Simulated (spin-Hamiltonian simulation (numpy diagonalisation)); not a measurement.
# Angular dependence of the EPR lines of a spin-3/2 vacancy

Each point is a computed resonance of a vacancy with spin 3/2 at 9.4 GHz for one direction of the field in the xy plane; larger points absorb more strongly. Spin S = 3/2; g = 2.0030; D = −6.98 MHz; E = −2.27 MHz. Nuclei are left out.

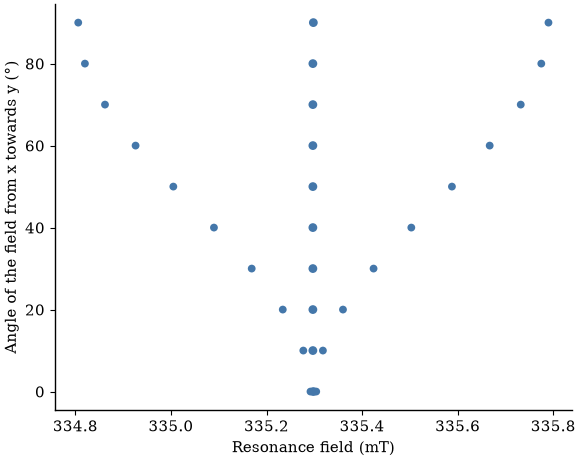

A spin of 3/2 has three allowed transitions in a strong field. With the field along x the lines run from 335.3 to 335.3 mT.
